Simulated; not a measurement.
# Blue phosphorene bilayer: how its atoms lie

Blue phosphorene bilayer; a = 3.257 Å in the plane. Cell and atoms were relaxed with PBE with D3(BJ) dispersion.

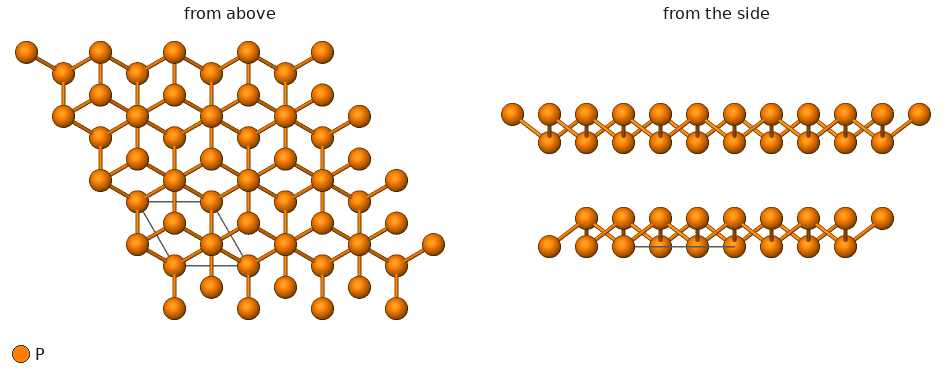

Two layers lie on one another. The gap between them, from the highest nuclei of one to the lowest of the next, measures 3.34 Å, and no bonds cross it. The closest atoms on its two sides are 3.83 Å apart. Each P has three P neighbours, 2.25 Å away.

The run (cell relaxation, PBE-D3(BJ), P, 4 atoms, k-mesh 12×12×1, cutoff 420 eV) took 12 s on 4 threads of Arm Neoverse V1, shared host.
